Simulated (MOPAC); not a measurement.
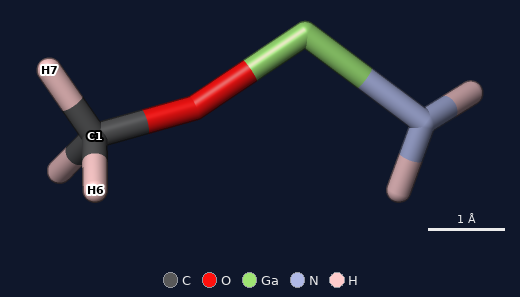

Fig. 1: The starting structure (stick view, seen at a tilt; atoms are numbered from 1 in the order of the input). Sticks mark near contacts. Bond lengths as drawn: C–H 1.09 Å, C–O 1.40 Å, Ga–N 1.98 Å, Ga–O 1.77 Å and H–N 1.02 Å.

## Run report: CH5GaNO, geometry relaxation

The run: geometry relaxation of CH5GaNO, multiplicity 2. Method and program: PM6-D3H4, unrestricted, dispersion D3H4, COSMO solvent (MOPAC 23.2.5).

The run did not end well. The geometry comes from this level: GFN2-xTB.

### Input (job.mop)
```
DOUBLET EPS=0.5 CHARGE=0 ITRY=70 CYCLES=30 PM6-D3H4 AUX(PRECISION=6) T=10M THREADS=1
CH5GaNO, PM6-D3H4

C     0.000000  0    0.000000  0    0.000000  0   0   0   0
O     1.401853  1    0.000000  0    0.000000  0   1   0   0
Ga    1.772873  1  161.227370  1    0.000000  0   2   1   0
N     1.979011  1  110.102510  1  167.815340  1   3   2   1
H     1.094098  1  109.474540  1  124.683890  1   1   2   3
H     1.093574  1  109.248770  1 -120.024020  1   1   5   2
H     1.093762  1  108.560910  1  118.191870  1   1   6   5
H     1.018549  1  108.801420  1   22.746110  1   4   3   2
H     1.018143  1  106.472410  1 -120.545970  1   4   8   3
```

Hardware: 1 thread of Arm Neoverse V1, 24 GiB of memory available, shared host.

Launched with:
```bash
mopac job.mop
```

### Output
```
MOPAC v23.2.5
PM6-D3H4 CALCULATION RESULTS

 *  PM6-D3H4   - CORRECT DISPERSION AND HYDROGEN BOND TERMS USING THE D3H4 METHOD
 *  DOUBLET    - SPIN STATE DEFINED AS A DOUBLET
 *
 *
 *
 *                 CHARGE ON SYSTEM = 0
 *
 *
 *
 *  EPS=0.5    - USE COSMO IMPLICIT SOLVATION MODEL
 *  THREADS=1  - MULTI-THREADING NOT USED
 *  CYCLES=    - DO A MAXIMUM OF 30 STEPS
 *  ITRY=      - DO A MAXIMUM OF    70 ITERATIONS FOR SCF
 *  AUX        - OUTPUT AUXILIARY INFORMATION
DOUBLET EPS=0.5 CHARGE=0 ITRY=70 CYCLES=30 PM6-D3H4 AUX(PRECISION=6) T=10M THREADS=1
 CH5GaNO, PM6-D3H4

  ATOM    CHEMICAL      BOND LENGTH      BOND ANGLE     TWIST ANGLE
 NUMBER    SYMBOL       (ANGSTROMS)      (DEGREES)       (DEGREES)
   (I)                     NA:I           NB:NA:I       NC:NB:NA:I       NA    NB    NC
     1       C          0.00000000       0.0000000       0.0000000        0     0     0
     2       O          1.40185300  *    0.0000000       0.0000000        1     0     0
     3      Ga          1.77287300  *  161.2273700  *    0.0000000        2     1     0
     4       N          1.97901100  *  110.1025100  *  167.8153400  *     3     2     1
     5       H          1.09409800  *  109.4745400  *  124.6838900  *     1     2     3
     6       H          1.09357400  *  109.2487700  * -120.0240200  *     1     5     2
     7       H          1.09376200  *  108.5609100  *  118.1918700  *     1     6     5
     8       H          1.01854900  *  108.8014200  *   22.7461100  *     4     3     2
     9       H          1.01814300  *  106.4724100  * -120.5459700  *     4     8     3

          CARTESIAN COORDINATES

    NO.       ATOM           X           Y           Z

     1         C          0.0000      0.0000      0.0000
     2         O          1.4019      0.0000      0.0000
     3        Ga          3.0804      0.5705      0.0000
     4         N          4.3090     -0.9305      0.3922
     5         H         -0.3648     -0.5870     -0.8482
     6         H         -0.3668     -0.4436      0.9298
     7         H         -0.3988      1.0151     -0.0825
     8         H          3.8437     -1.8056      0.1574
     9         H          5.1501     -0.8882     -0.1799

           Empirical Formula: C H5 N O Ga  =     9 atoms

      MOLECULAR POINT GROUP   :   C1

 DOUBLET STATE CALCULATION

          UHF CALCULATION, NO. OF ALPHA ELECTRONS =   12
                           NO. OF BETA  ELECTRONS =   11

          Geometry optimization using EF

          DIAGONAL MATRIX USED AS START HESSIAN
```

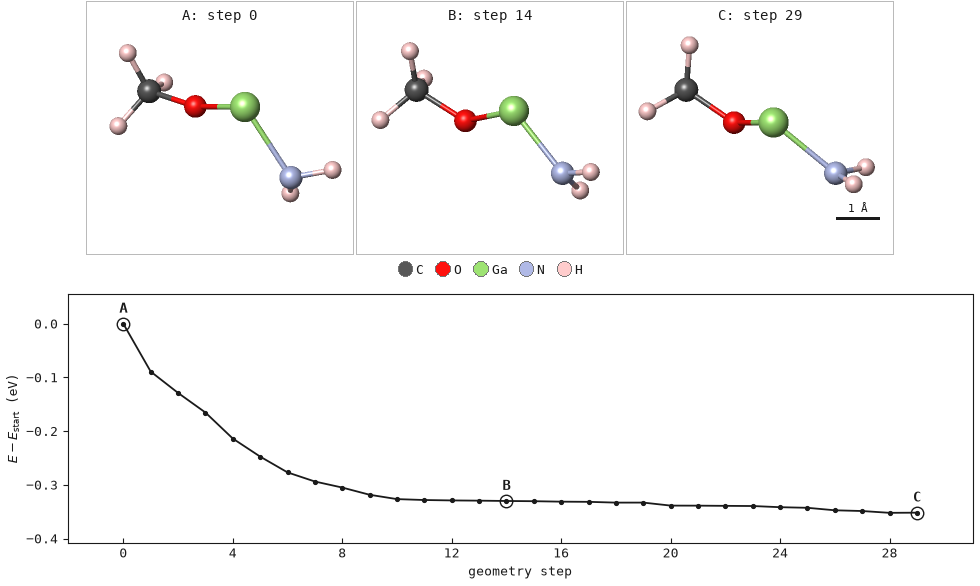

Fig. 2: Frames of the relaxation (ball-and-stick view, seen at a tilt) above the curves, on which the letters mark them (steps are counted from 0).

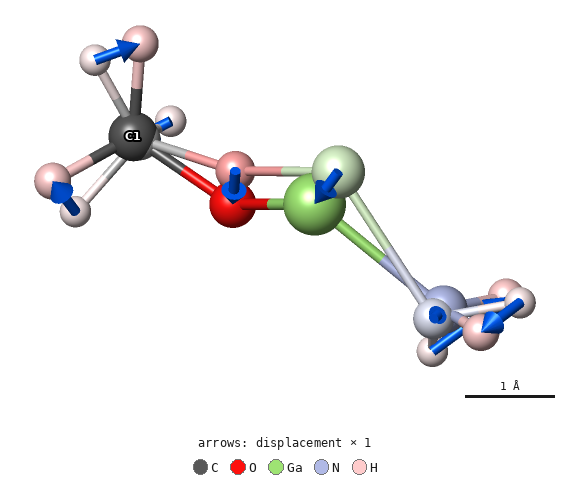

Fig. 3: Start (faint) and end (solid) with the displacements as blue arrows, at true length (ball-and-stick view, seen at a tilt). The two geometries are laid on each other by the best rigid fit. The relaxation stopped without meeting its thresholds, so the last structure isn't shown to be converged. The largest move after the best rigid fit is that of H8, 1.04 Å. By element the largest moves are H 1.04 Å, O 0.58 Å, Ga 0.51 Å, N 0.25 Å, C 0.08 Å. Among the contacts that change: Ga3–N4 1.979 → 1.885 Å, O2–Ga3 1.773 → 1.799 Å, C1–H5 1.094 → 1.119 Å, C1–H6 1.094 → 1.114 Å. Among the angles that change: C1–O2–Ga3 161.2° → 128.9°, Ga3–N4–H8 108.8° → 117.1°, O2–C1–H5 109.5° → 102.7°. The energy falls by 0.352 eV in 29 geometry steps. (Atoms are counted from 1 in the order of the input.)

```
 CYCLE:     1 TIME:   0.008 TIME LEFT: 10.00M  GRAD.:    49.335 HEAT: 0.1722234
 CYCLE:     2 TIME:   0.000 TIME LEFT: 10.00M  GRAD.:    19.742 HEAT: -1.881049
 CYCLE:     3 TIME:   0.008 TIME LEFT: 10.00M  GRAD.:    17.248 HEAT: -2.797059
 CYCLE:     4 TIME:   0.008 TIME LEFT: 10.00M  GRAD.:    22.573 HEAT: -3.639146
 CYCLE:     5 TIME:   0.000 TIME LEFT: 10.00M  GRAD.:    22.937 HEAT: -4.756776
 CYCLE:     6 TIME:   0.008 TIME LEFT: 10.00M  GRAD.:    18.407 HEAT: -5.531775
 CYCLE:     7 TIME:   0.000 TIME LEFT: 10.00M  GRAD.:    13.038 HEAT: -6.209789
 CYCLE:     8 TIME:   0.008 TIME LEFT: 10.00M  GRAD.:    12.176 HEAT: -6.601563
 CYCLE:     9 TIME:   0.008 TIME LEFT: 10.00M  GRAD.:    19.301 HEAT: -6.860783
 CYCLE:    10 TIME:   0.000 TIME LEFT: 10.00M  GRAD.:    10.193 HEAT: -7.170327
 CYCLE:    11 TIME:   0.008 TIME LEFT: 10.00M  GRAD.:     4.831 HEAT: -7.356775
 CYCLE:    12 TIME:   0.000 TIME LEFT: 10.00M  GRAD.:     4.192 HEAT: -7.395576
 CYCLE:    13 TIME:   0.008 TIME LEFT: 10.00M  GRAD.:     2.388 HEAT: -7.413202
 CYCLE:    14 TIME:   0.000 TIME LEFT: 10.00M  GRAD.:     1.698 HEAT: -7.423103
 CYCLE:    15 TIME:   0.008 TIME LEFT: 10.00M  GRAD.:     4.814 HEAT: -7.437362
 CYCLE:    16 TIME:   0.000 TIME LEFT: 10.00M  GRAD.:     2.489 HEAT: -7.446546
 CYCLE:    17 TIME:   0.008 TIME LEFT: 10.00M  GRAD.:     1.392 HEAT: -7.466436
 CYCLE:    18 TIME:   0.000 TIME LEFT: 10.00M  GRAD.:     1.451 HEAT: -7.473869
 CYCLE:    19 TIME:   0.008 TIME LEFT: 10.00M  GRAD.:     1.804 HEAT: -7.507405
 CYCLE:    20 TIME:   0.008 TIME LEFT: 10.00M  GRAD.:     1.766 HEAT: -7.506211
 CYCLE:    21 TIME:   0.000 TIME LEFT: 10.00M  GRAD.:     1.663 HEAT: -7.635324
 CYCLE:    22 TIME:   0.008 TIME LEFT: 10.00M  GRAD.:     1.196 HEAT: -7.637628
 CYCLE:    23 TIME:   0.008 TIME LEFT: 10.00M  GRAD.:     1.665 HEAT: -7.646353
 CYCLE:    24 TIME:   0.000 TIME LEFT: 10.00M  GRAD.:     1.382 HEAT: -7.653668
 CYCLE:    25 TIME:   0.008 TIME LEFT: 10.00M  GRAD.:     3.857 HEAT: -7.704010
 CYCLE:    26 TIME:   0.000 TIME LEFT: 10.00M  GRAD.:     2.827 HEAT: -7.729974
 CYCLE:    27 TIME:   0.008 TIME LEFT: 10.00M  GRAD.:     3.283 HEAT: -7.836827
 CYCLE:    28 TIME:   0.000 TIME LEFT: 10.00M  GRAD.:     2.780 HEAT: -7.868445
 CYCLE:    29 TIME:   0.016 TIME LEFT: 10.00M  GRAD.:     1.318 HEAT: -7.945847
 CYCLE:    30 TIME:   0.016 TIME LEFT: 10.00M  GRAD.:     1.123 HEAT: -7.939315

          EXCESS NUMBER OF OPTIMIZATION CYCLES

          CURRENT VALUE OF GRADIENT NORM =    2.446581

          CURRENT VALUE OF GEOMETRY

 DOUBLET EPS=0.5 CHARGE=0 ITRY=70 CYCLES=30 PM6-D3H4 AUX(PRECISION=6) T=10M THREADS=1
 CH5GaNO, PM6-D3H4

  C     0.00000000 +0    0.0000000 +0    0.0000000 +0     0     0     0
  O     1.40919482 +1    0.0000000 +0    0.0000000 +0     1     0     0
 Ga     1.80120994 +1  128.7633385 +1    0.0000000 +0     2     1     0
  N     1.88423177 +1  112.7314848 +1 -178.7384195 +1     3     2     1
  H     1.11822608 +1  102.8541109 +1  158.7066893 +1     1     2     3
  H     1.11275385 +1  110.9642298 +1 -116.0332497 +1     1     5     2
  H     1.10963199 +1  111.7614749 +1  123.8112792 +1     1     6     5
  H     1.02439102 +1  117.2544010 +1   58.7156525 +1     4     3     2
  H     1.02249973 +1  111.4366104 +1 -140.6623330 +1     4     8     3

 *                                                                            *
 *     Error and normal termination messages reported in this calculation     *
 *                                                                            *
 * EXCESS NUMBER OF OPTIMIZATION CYCLES                                       *
 * JOB ENDED NORMALLY                                                         *
 *                                                                            *

 TOTAL JOB TIME:             0.16 SECONDS

 == MOPAC DONE ==
```

### Trajectory as extended XYZ (Å, eV, eV/Å), 30 frames, from step=0 to step=29
```
9
Properties=species:S:1:pos:R:3 step=0 energy=0.00747
C     0.0000    0.0000    0.0000
O     1.4019    0.0000    0.0000
Ga    3.0804    0.5705    0.0000
N     4.3090   -0.9305    0.3922
H    -0.3648   -0.5870   -0.8482
H    -0.3668   -0.4436    0.9298
H    -0.3988    1.0151   -0.0825
H     3.8437   -1.8056    0.1574
H     5.1501   -0.8882   -0.1799
9
Properties=species:S:1:pos:R:3 step=1 energy=-0.08157
C     0.0000    0.0000    0.0000
O     1.3757    0.0000    0.0000
Ga    3.0244    0.5942    0.0000
N     4.2719   -0.8772    0.3971
H    -0.3653   -0.5955   -0.8605
H    -0.3608   -0.4468    0.9483
H    -0.3736    1.0413   -0.0769
H     3.8263   -1.7736    0.1492
H     5.1435   -0.8068   -0.1427
9
Properties=species:S:1:pos:R:3 step=2 energy=-0.12129
C     0.0000    0.0000    0.0000
O     1.3701    0.0000    0.0000
Ga    2.9912    0.6342    0.0000
N     4.2654   -0.7895    0.4057
H    -0.3548   -0.6040   -0.8732
H    -0.3396   -0.4614    0.9642
H    -0.3847    1.0521   -0.0720
H     3.8594   -1.7078    0.1363
H     5.1728   -0.6744   -0.0739
9
Properties=species:S:1:pos:R:3 step=3 energy=-0.15781
C     0.0000    0.0000    0.0000
O     1.3723    0.0000    0.0000
Ga    2.9613    0.7037    0.0000
N     4.2789   -0.6403    0.4210
H    -0.3343   -0.6107   -0.8847
H    -0.3198   -0.4739    0.9748
H    -0.3885    1.0584   -0.0707
H     3.9470   -1.5817    0.1195
H     5.2219   -0.4520    0.0423
9
Properties=species:S:1:pos:R:3 step=4 energy=-0.20627
C     0.0000    0.0000    0.0000
O     1.3813    0.0000    0.0000
Ga    2.9162    0.8283    0.0000
N     4.3051   -0.3747    0.4462
H    -0.2977   -0.6158   -0.8954
H    -0.2945   -0.4859    0.9793
H    -0.3915    1.0566   -0.0740
H     4.1102   -1.3360    0.1000
H     5.2634   -0.0639    0.2364
9
Properties=species:S:1:pos:R:3 step=5 energy=-0.23988
C     0.0000    0.0000    0.0000
O     1.3933    0.0000    0.0000
Ga    2.8633    0.9633    0.0000
N     4.3297   -0.0904    0.4717
H    -0.2649   -0.6166   -0.8986
H    -0.2780   -0.4907    0.9735
H    -0.3924    1.0458   -0.0794
H     4.2845   -1.0497    0.0925
H     5.2573    0.3370    0.4224
9
Properties=species:S:1:pos:R:3 step=6 energy=-0.26928
C     0.0000    0.0000    0.0000
O     1.4051    0.0000    0.0000
Ga    2.8067    1.0851    0.0000
N     4.3512    0.1641    0.4910
H    -0.2470   -0.6155   -0.8959
H    -0.2728   -0.4911    0.9620
H    -0.3942    1.0322   -0.0824
H     4.4356   -0.7768    0.0952
H     5.2272    0.6775    0.5522
9
Properties=species:S:1:pos:R:3 step=7 energy=-0.28627
C     0.0000    0.0000    0.0000
O     1.4095    0.0000    0.0000
Ga    2.7735    1.1449    0.0000
N     4.3679    0.2840    0.4927
H    -0.2515   -0.6154   -0.8912
H    -0.2789   -0.4897    0.9543
H    -0.3980    1.0253   -0.0815
H     4.5063   -0.6463    0.0957
H     5.2231    0.8278    0.5686
9
Properties=species:S:1:pos:R:3 step=8 energy=-0.29751
C     0.0000    0.0000    0.0000
O     1.4197    0.0000    0.0000
Ga    2.5973    1.3630    0.0000
N     4.3295    0.7873    0.5024
H    -0.2534   -0.6203   -0.8841
H    -0.2841   -0.4914    0.9425
H    -0.4139    1.0108   -0.0820
H     4.6900   -0.0662    0.0890
H     5.0597    1.4657    0.6898
9
Properties=species:S:1:pos:R:3 step=9 energy=-0.31094
C     0.0000    0.0000    0.0000
O     1.4124    0.0000    0.0000
Ga    2.6574    1.2877    0.0000
N     4.3509    0.6084    0.4862
H    -0.2642   -0.6217   -0.8860
H    -0.2861   -0.4916    0.9523
H    -0.4153    1.0197   -0.0813
H     4.6308   -0.2838    0.0768
H     5.1356    1.2462    0.6016
9
Properties=species:S:1:pos:R:3 step=10 energy=-0.31902
C     0.0000    0.0000    0.0000
O     1.4074    0.0000    0.0000
Ga    2.6242    1.3111    0.0000
N     4.3325    0.6708    0.4635
H    -0.2797   -0.6273   -0.8835
H    -0.2904   -0.4920    0.9610
H    -0.4271    1.0234   -0.0823
H     4.6322   -0.2173    0.0460
H     5.1054    1.3335    0.5460
9
Properties=species:S:1:pos:R:3 step=11 energy=-0.32070
C     0.0000    0.0000    0.0000
O     1.4068    0.0000    0.0000
Ga    2.5926    1.3418    0.0000
N     4.3178    0.7487    0.4454
H    -0.2870   -0.6305   -0.8791
H    -0.2938   -0.4894    0.9630
H    -0.4325    1.0218   -0.0846
H     4.6443   -0.1263    0.0185
H     5.0708    1.4365    0.5179
9
Properties=species:S:1:pos:R:3 step=12 energy=-0.32147
C     0.0000    0.0000    0.0000
O     1.4086    0.0000    0.0000
Ga    2.5613    1.3751    0.0000
N     4.3043    0.8341    0.4240
H    -0.2904   -0.6338   -0.8737
H    -0.2962   -0.4849    0.9632
H    -0.4361    1.0182   -0.0886
H     4.6593   -0.0219   -0.0169
H     5.0327    1.5480    0.4962
9
Properties=species:S:1:pos:R:3 step=13 energy=-0.32190
C     0.0000    0.0000    0.0000
O     1.4095    0.0000    0.0000
Ga    2.5619    1.3763    0.0000
N     4.3080    0.8381    0.4132
H    -0.2895   -0.6354   -0.8717
H    -0.2965   -0.4818    0.9633
H    -0.4353    1.0171   -0.0911
H     4.6612   -0.0145   -0.0346
H     5.0341    1.5542    0.4832
9
Properties=species:S:1:pos:R:3 step=14 energy=-0.32251
C     0.0000    0.0000    0.0000
O     1.4113    0.0000    0.0000
Ga    2.5882    1.3557    0.0000
N     4.3374    0.7900    0.3607
H    -0.2851   -0.6429   -0.8641
H    -0.2976   -0.4675    0.9655
H    -0.4299    1.0146   -0.1031
H     4.6542   -0.0595   -0.1161
H     5.0721    1.4978    0.4079
9
Properties=species:S:1:pos:R:3 step=15 energy=-0.32291
C     0.0000    0.0000    0.0000
O     1.4105    0.0000    0.0000
Ga    2.5760    1.3653    0.0000
N     4.3302    0.8133    0.3636
H    -0.2861   -0.6438   -0.8648
H    -0.2976   -0.4689    0.9668
H    -0.4321    1.0155   -0.1029
H     4.6584   -0.0330   -0.1128
H     5.0598    1.5267    0.4163
9
Properties=species:S:1:pos:R:3 step=16 energy=-0.32377
C     0.0000    0.0000    0.0000
O     1.4097    0.0000    0.0000
Ga    2.5569    1.3807    0.0000
N     4.3278    0.8528    0.3303
H    -0.2849   -0.6530   -0.8607
H    -0.2980   -0.4616    0.9726
H    -0.4353    1.0154   -0.1127
H     4.6646    0.0216   -0.1684
H     5.0461    1.5778    0.3871
9
Properties=species:S:1:pos:R:3 step=17 energy=-0.32410
C     0.0000    0.0000    0.0000
O     1.4099    0.0000    0.0000
Ga    2.5586    1.3791    0.0000
N     4.3351    0.8486    0.3020
H    -0.2821   -0.6599   -0.8566
H    -0.2981   -0.4539    0.9762
H    -0.4350    1.0147   -0.1214
H     4.6634    0.0245   -0.2143
H     5.0534    1.5735    0.3578
9
Properties=species:S:1:pos:R:3 step=18 energy=-0.32555
C     0.0000    0.0000    0.0000
O     1.4112    0.0000    0.0000
Ga    2.5638    1.3754    0.0000
N     4.3552    0.8362    0.1961
H    -0.2717   -0.6866   -0.8387
H    -0.2988   -0.4231    0.9890
H    -0.4332    1.0101   -0.1563
H     4.6524    0.0437   -0.3841
H     5.0730    1.5602    0.2556
9
Properties=species:S:1:pos:R:3 step=19 energy=-0.32550
C     0.0000    0.0000    0.0000
O     1.4114    0.0000    0.0000
Ga    2.5628    1.3768    0.0000
N     4.3575    0.8364    0.1609
H    -0.2700   -0.6969   -0.8307
H    -0.3000   -0.4111    0.9935
H    -0.4330    1.0079   -0.1696
H     4.6472    0.0564   -0.4398
H     5.0748    1.5607    0.2233
9
Properties=species:S:1:pos:R:3 step=20 energy=-0.33110
C     0.0000    0.0000    0.0000
O     1.4125    0.0000    0.0000
Ga    2.5534    1.3884    0.0000
N     4.3493    0.8376   -0.0862
H    -0.2616   -0.7751   -0.7606
H    -0.3105   -0.3144    1.0236
H    -0.4317    0.9836   -0.2743
H     4.5844    0.1603   -0.8203
H     5.0754    1.5500    0.0150
9
Properties=species:S:1:pos:R:3 step=21 energy=-0.33120
C     0.0000    0.0000    0.0000
O     1.4119    0.0000    0.0000
Ga    2.5561    1.3855    0.0000
N     4.3501    0.8250   -0.0377
H    -0.2643   -0.7674   -0.7679
H    -0.3098   -0.3248    1.0209
H    -0.4313    0.9872   -0.2634
H     4.6007    0.1298   -0.7493
H     5.0792    1.5337    0.0682
9
Properties=species:S:1:pos:R:3 step=22 energy=-0.33158
C     0.0000    0.0000    0.0000
O     1.4105    0.0000    0.0000
Ga    2.5584    1.3828    0.0000
N     4.3435    0.7972   -0.0612
H    -0.2641   -0.7969   -0.7385
H    -0.3139   -0.2869    1.0313
H    -0.4301    0.9772   -0.3036
H     4.5958    0.1226   -0.7912
H     5.0872    1.4841    0.0828
9
Properties=species:S:1:pos:R:3 step=23 energy=-0.33189
C     0.0000    0.0000    0.0000
O     1.4104    0.0000    0.0000
Ga    2.5592    1.3814    0.0000
N     4.3459    0.7990   -0.0532
H    -0.2641   -0.7980   -0.7373
H    -0.3140   -0.2849    1.0319
H    -0.4309    0.9767   -0.3051
H     4.5990    0.1218   -0.7806
H     5.0870    1.4888    0.0888
9
Properties=species:S:1:pos:R:3 step=24 energy=-0.33408
C     0.0000    0.0000    0.0000
O     1.4081    0.0000    0.0000
Ga    2.5693    1.3648    0.0000
N     4.3663    0.8034   -0.0229
H    -0.2622   -0.8722   -0.6488
H    -0.3275   -0.1682    1.0548
H    -0.4353    0.9373   -0.4133
H     4.6260    0.1448   -0.7653
H     5.0896    1.5020    0.1523
9
Properties=species:S:1:pos:R:3 step=25 energy=-0.33520
C     0.0000    0.0000    0.0000
O     1.4080    0.0000    0.0000
Ga    2.5648    1.3708    0.0000
N     4.3624    0.8124   -0.0320
H    -0.2632   -0.8874   -0.6274
H    -0.3318   -0.1426    1.0566
H    -0.4322    0.9273   -0.4369
H     4.6274    0.1657   -0.7824
H     5.0857    1.5083    0.1550
9
Properties=species:S:1:pos:R:3 step=26 energy=-0.33984
C     0.0000    0.0000    0.0000
O     1.4078    0.0000    0.0000
Ga    2.5411    1.4008    0.0000
N     4.3469    0.8704   -0.0458
H    -0.2641   -0.9616   -0.5056
H    -0.3507   -0.0024    1.0571
H    -0.4193    0.8604   -0.5619
H     4.6463    0.2753   -0.8231
H     5.0619    1.5593    0.1970
9
Properties=species:S:1:pos:R:3 step=27 energy=-0.34121
C     0.0000    0.0000    0.0000
O     1.4081    0.0000    0.0000
Ga    2.5430    1.3988    0.0000
N     4.3487    0.8676   -0.0636
H    -0.2602   -0.9822   -0.4671
H    -0.3536    0.0398    1.0555
H    -0.4191    0.8362   -0.5983
H     4.6436    0.2896   -0.8556
H     5.0650    1.5505    0.1917
9
Properties=species:S:1:pos:R:3 step=28 energy=-0.34457
C     0.0000    0.0000    0.0000
O     1.4100    0.0000    0.0000
Ga    2.5398    1.4006    0.0000
N     4.3515    0.8820   -0.0423
H    -0.2477   -1.0119   -0.4078
H    -0.3525    0.1041    1.0520
H    -0.4190    0.7956   -0.6537
H     4.6549    0.3089   -0.8366
H     5.0582    1.5735    0.2161
9
Properties=species:S:1:pos:R:3 step=29 energy=-0.34428
C     0.0000    0.0000    0.0000
O     1.4103    0.0000    0.0000
Ga    2.5401    1.4002    0.0000
N     4.3511    0.8791   -0.0389
H    -0.2455   -1.0142   -0.4031
H    -0.3520    0.1092    1.0514
H    -0.4180    0.7916   -0.6587
H     4.6541    0.3032   -0.8315
H     5.0584    1.5722    0.2147
```

### Outcome

```csv
quantity,value
outcome,not converged
basis functions,21
peak memory,0.12 GiB
```

Some settings of this run were drawn to be unusual or wrong. The run did not converge. Its last values are not results. Notes on the run: EXCESS NUMBER OF OPTIMIZATION CYCLES.
